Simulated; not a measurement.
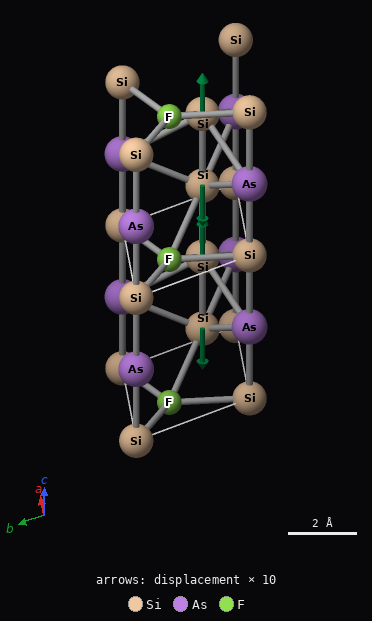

This is a relaxation of crystalline Si3AsF (a generated structure, set up in P-6m2) (coarse preliminary run). The starting structure is drawn; green arrows show the displacements (the part carried along by the change of the cell is left out), magnified 10 times.

Style: ball-and-stick. Shown: the cell of the calculation, repeated 1 × 1 × 2 with one cell outlined, from a free direction.

Level of theory: DFT PBE, scalar-relativistic, plane waves, PAW.

Input
```yaml
crystal:
  lattice:
    - [4.13602995, 0.0, 0.0]
    - [-2.06801497, 3.581907, 0.0]
    - [0.0, 0.0, 4.96406888]
  atoms:
    - { symbol: Si, position: [0.66666667, 0.33333333, 0.248919] }
    - { symbol: Si, position: [0.66666667, 0.33333333, 0.751081] }
    - { symbol: Si, position: [0.0, 0.0, 0.0] }
    - { symbol: As, position: [0.0, 0.0, 0.5] }
    - { symbol: F, position: [0.33333333, 0.66666667, 0.0] }
basis:
  ecutwfc: 420
kpoints:
  mp_grid: { grid: [6, 6, 4] }
hamiltonian:
  xc: pbe
scf:
  occupations: { method: gaussian, width: 0.1 }
  lower_state_search: "off"
output:
  forces: true
  stress: true
  eigenvalues: true
relax:
  adjacent_minimum: "off"
  f_tol: 0.04
  max_steps: 70
  cell: { stress_tol: 0.4 }
```

Run as
```bash
dft run input.yaml --threads 1 --pin off --max-ram 2560MiB --backend cpu --events-out ev --progress --plain --runs-dir out
```

What did the optimiser do to the structure, and how much energy did it gain?

The largest moves relative to the cell, 0.14 Å, are those of Si1 and Si2. Si1 goes along −c. As and F stay in place. The volume changes by +12.3 %, with a = b unchanged at 4.136 Å, c 4.964 → 5.576 Å (+12.3 %). Near-neighbour distances that change, for instance: Si1–Si2 2.493 → 3.087 Å, Si3–As4 2.482 → 2.788 Å, Si1–As4 2.694 → 2.843 Å, Si1–Si2 (another image) 2.471 → 2.489 Å. Among the angles between lasting bonds that change: As4–Si1–As4 100.3° → 93.3°, Si2–Si1–As4 117.6° → 122.9°. The space group stays P-6m2 (No. 187). The energy falls by 0.576 eV per cell of the calculation in 10 accepted moves (13 points after the start). The largest force component goes from 0.4 to 0.0033 eV/Å. Pressure: 11.16 GPa at the start and 0.10 GPa at the end. The line search rejected the trial step at point 8 of the run, counted from 0. The SCF was repeated twice at an unchanged geometry on a basis and grid sized afresh for the cell, which shifted the energy by 37.3 meV per cell of the calculation at most. Cost: 48 s on 1 thread of Intel(R) Xeon(R) Processor @ 2.70GHz, on a shared host, peak memory 0.37 GiB.
